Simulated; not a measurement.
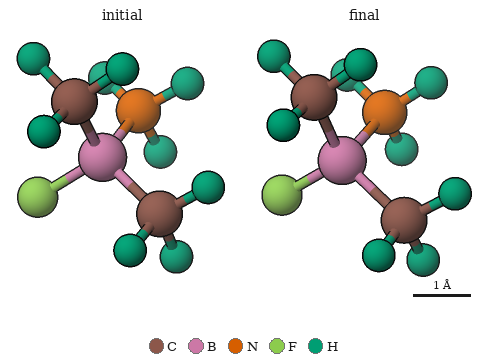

The structure of C2H9BFN (coarse preliminary run) before (left) and after (right) a relaxation, at one scale.

Style: ball-and-stick. Shown from a free direction.

The start comes from a force field.

All numbers below come from RKS PBE-D4/def2-SVP.

Input file:
```yaml
crystal:
  periodic: [false, false, false]
  atoms:
    - {symbol: C, position_ang: [-1.369000, 0.415100, 0.303800]}
    - {symbol: B, position_ang: [0.071700, 0.284700, -0.283000]}
    - {symbol: C, position_ang: [1.104500, 0.340300, 0.911500]}
    - {symbol: N, position_ang: [0.273300, -1.039100, -1.041100]}
    - {symbol: F, position_ang: [0.357100, 1.376000, -1.218300]}
    - {symbol: H, position_ang: [-1.509200, 1.446500, 0.821600]}
    - {symbol: H, position_ang: [-1.627500, -0.361700, 1.001500]}
    - {symbol: H, position_ang: [-2.108100, 0.457400, -0.551400]}
    - {symbol: H, position_ang: [1.061000, 1.325900, 1.501200]}
    - {symbol: H, position_ang: [2.169500, 0.236800, 0.548200]}
    - {symbol: H, position_ang: [0.933100, -0.486900, 1.662600]}
    - {symbol: H, position_ang: [0.020800, -1.841200, -0.376600]}
    - {symbol: H, position_ang: [1.116900, -1.123200, -1.438000]}
    - {symbol: H, position_ang: [-0.507000, -1.059900, -1.813200]}
basis:
  gaussian: {orbitals: def2-SVP}
hamiltonian: {xc: pbe, dispersion: d4}
relax: {f_tol: 0.03, max_steps: 200}
```

Command:
```bash
dft run in.yaml --threads 4 --pin off --events-out ev --progress --plain --max-ram 10444MiB
```

**Describe what moved and what it gained.**

After 6 geometry steps the energy has fallen by 0.849 eV. The largest force component goes from 7.3 to 0.0045 eV/Å. B2 moves most after the best rigid fit: 0.14 Å. Largest moves by element: B 0.14 Å, H 0.13 Å, C 0.12 Å, N 0.07 Å, F 0.05 Å. Some distances before and after: B2–N4 1.539 → 1.696 Å, N4–H13 0.936 → 1.031 Å, N4–H14 1.098 → 1.031 Å, C1–B2 1.561 → 1.616 Å. Bond angles that change, for instance: C1–B2–C3 108.4° → 116.9°, N4–B2–F5 107.5° → 100.6°, C1–B2–N4 112.2° → 105.7°.

A run of the calculation behind this (14 atoms in its input) took 11 s of wall time on 4 threads of Arm Neoverse V1. The host was shared with other jobs. The program was a development build.
